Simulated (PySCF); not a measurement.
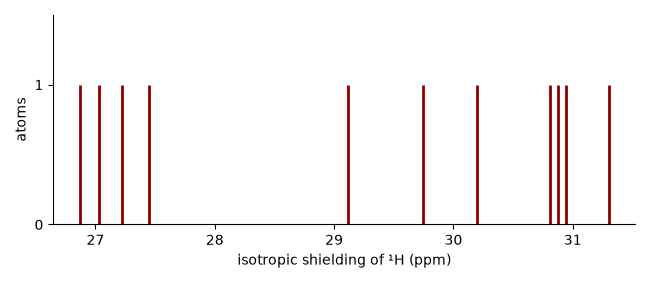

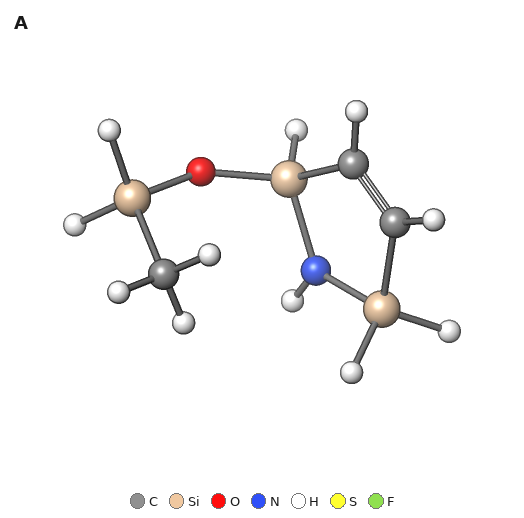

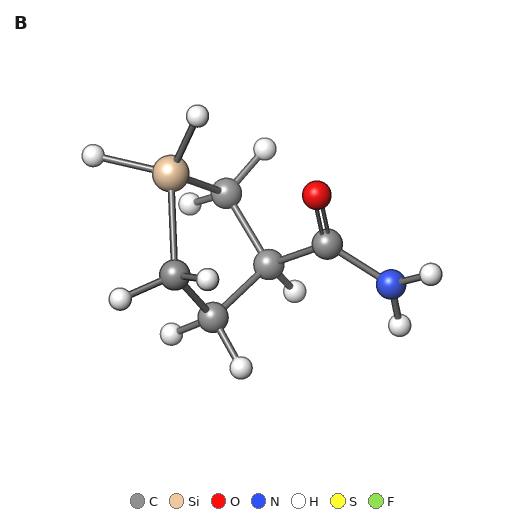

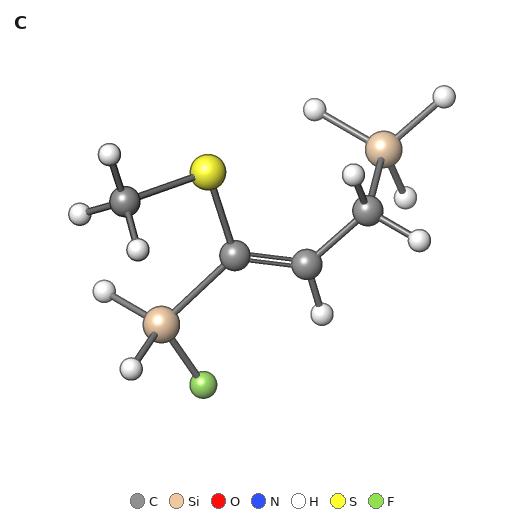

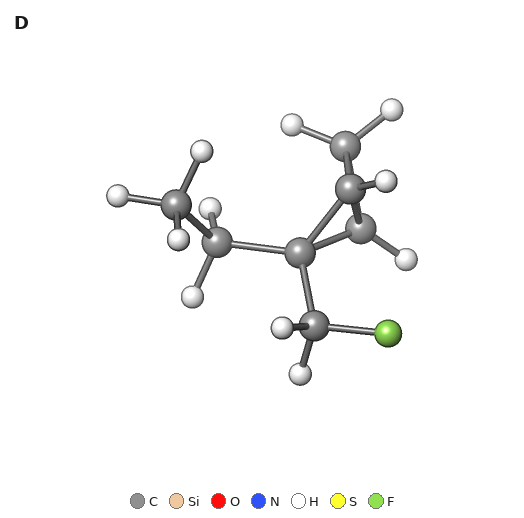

The sticks are computed shieldings of one of the molecules, for one fixed geometry (GFN2-xTB) with near-equal lines merged to their mean. Low shielding means a high chemical shift. Method: GIAO PBE0/pcSseg-1 NMR shielding, non-relativistic, gas phase (PySCF 2.14.0).

### Match the spectrum to a structure.

B, `NC(=O)[C@H]1CC[SiH2]C1`. Its 11 H atoms give lines at 26.87, 27.03, 27.22, 27.45, 29.12, 29.74, 30.19, 30.81, 30.87, 30.95, 31.30 ppm.

The geometry is semi-empirical. Around Si such bond lengths and angles can be off by a tenth of an ångström or more and by several degrees, and values that hang on the shape move with them.

Run times: 4 timed runs behind this (PBE0/pcSseg-1 NMR shielding; inputs of 19 atoms) needed 60 to 79 s of wall time each, on one thread of Arm Neoverse N1. The hosts were shared with other jobs, which can slow a run.
